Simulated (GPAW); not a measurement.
# Polarising 1T-NiTe2 monolayer with a field along the normal

The dipole of the cell at several fields, atoms fixed. What does the strongest field give, and what length does the slope stand for?

**Method.** GPAW 26.7.0, plane waves (400 eV), PAW setups, PBE, 9×9 mesh, a dipole layer in the vacuum; geometry relaxed without an applied field with GPAW. The cell's area is 12.27 Å², and e/ε0 = 180.95 V Å.

The runs, one held back:

| field (V/Å) | dipole (e Å) |
| --- | --- |
| −0.2 | −0.0766 |
| −0.1 | −0.0383 |
| −0.05 | −0.0191 |
| 0.05 | 0.0191 |
| 0.1 | 0.0383 |
| 0.2 | 0.0766 |
| 0.3 | ? |

To predict: What is the dipole at 0.3 V/Å?

Worked answer. A line through the 6 points has the slope α = 0.383 e Å per V/Å and the intercept p₀ = 0.0000 e Å (r.m.s. residual 2.8e−05). At 0.3 V/Å it gives p = 0.0000 + 0.383 × 0.3 = 0.1149 e Å; the run gives 0.1150 e Å, so the response stays linear to 0.1 % of the induced part. Dividing by ε0 and the area: α/(ε0 A) = 0.383 × 180.95 / 12.27 = 5.65 Å, against 2.75 Å between the outer nuclei.

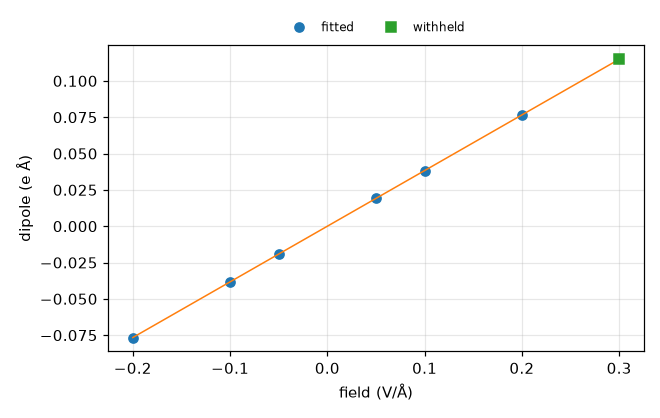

The line and the withheld run.

**Limits.** This is the electronic response alone; ions that move would add to it in polar layers. No run was spin-polarised, so magnetic states weren't tested. Spin-orbit coupling is left out, which matters for the heavier atoms here.

Measured cost of this study's runs, whether or not they are used above (GPAW, PBE, NiTe2, 3 atoms, k-mesh 9×9), all on 1 thread of Arm Neoverse V2, shared host:

| run | cutoff | runs | wall time |
| --- | --- | --- | --- |
| relaxation | 600 eV | 1 | 8.1 min |
| whole script | 400 eV | 8 | 28 s to 2.3 min each |
